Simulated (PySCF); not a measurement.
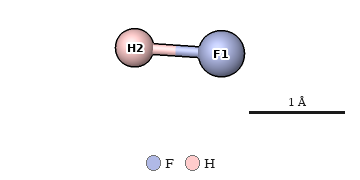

**Figure 1.** The input geometry of the first run (ball-and-stick view, seen at a tilt; atoms are numbered from 1 in the order of the input). Bond lengths as drawn: F–H 0.92 Å.

**HF: a changed input and its effect**

System: HF.
Method of the first run: RKS PBE-D4/def2-TZVPP, density fitting (PySCF 2.14.0).

The geometry comes from this level: PBE0-D4/def2-TZVP. Text and figures count atoms from 1; the logs count them from 0 in places.

## Input file, the first run
```python
import json, numpy as np
from pyscf import gto, scf, dft, mp, cc
EV, BOHR = 27.211386245988, 0.529177210903
mol = gto.M(atom="""
F 1.899055 -1.088742 -0.729399
H 1.906300 -1.837557 -0.195054
""", basis="def2-tzvpp", charge=0, spin=0, max_memory=8670, verbose=0)
def mean_field(mol, dm=None):
    mf = dft.RKS(mol, xc="pbe").density_fit()
    mf.conv_tol = 1e-9; mf.grids.level = 4
    mf.kernel(dm0=dm)
    if not mf.converged: mf = mf.newton().run(mf.mo_coeff, mf.mo_occ)
    assert mf.converged
    return mf
def d4(mol):
    from pyscf.dispersion.dftd4 import DFTD4Dispersion
    real = gto.M(atom=[(mol.atom_pure_symbol(i), mol.atom_coord(i)) for i in range(2)], unit='B', charge=mol.charge, spin=None, basis='def2-svp', verbose=0)
    r = DFTD4Dispersion(real, xc="pbe", atm=True).get_dispersion(grad=True); return r["energy"], r["gradient"]
def energy_and_gradient(mol, dm=None):
    mf = mean_field(mol, dm); e, g = d4(mol)
    return mf, (mf.e_tot + e) * EV, (mf.nuc_grad_method().kernel()[:2] + g) * EV / BOHR
out = {}
mf = mean_field(mol); e = d4(mol)[0]
out.update(energy=(mf.e_tot + e) * EV, converged=True, dispersion=e * EV)
out['s2'] = mf.spin_square()[0]; out['nelec'] = mol.nelec
print(f"Total energy {out['energy']:.6f} eV, <S^2> {out['s2']:.4f}")
json.dump(out, open("out.json", "w"), default=float)
```

Launched with:
```bash
OMP_NUM_THREADS=4 python run.py
```

Hardware: 4 threads of Intel Xeon @ 2.50GHz, 180 GiB of memory available, shared host.

## Output (the first run)
```
Total energy -2731.847304 eV, <S^2> 0.0000
```

The input of the second run differs as follows (lines with − go, lines with + come):
```diff
-    mf = dft.RKS(mol, xc="pbe").density_fit()
+    mf = dft.RKS(mol, xc="pbe0").density_fit()
-    r = DFTD4Dispersion(real, xc="pbe", atm=True).get_dispersion(grad=True); return r["energy"], r["gradient"]
+    r = DFTD4Dispersion(real, xc="pbe0", atm=True).get_dispersion(grad=True); return r["energy"], r["gradient"]
```

How does the second run compare with the first run?

The total energies belong to different models, so their difference says nothing on which is more stable or more accurate. The functional changes from PBE to PBE0.

## Output (the second run)
```
Total energy -2731.863397 eV, <S^2> 0.0000
```

## The two runs side by side

| quantity | the first run | the second run |
| --- | --- | --- |
| outcome | converged | converged |
| total energy (hartree) | −100.393537 | −100.394128 |
| basis functions | 45 | 45 |
| wall time (shared host) | 2.3 s | 1.9 s |
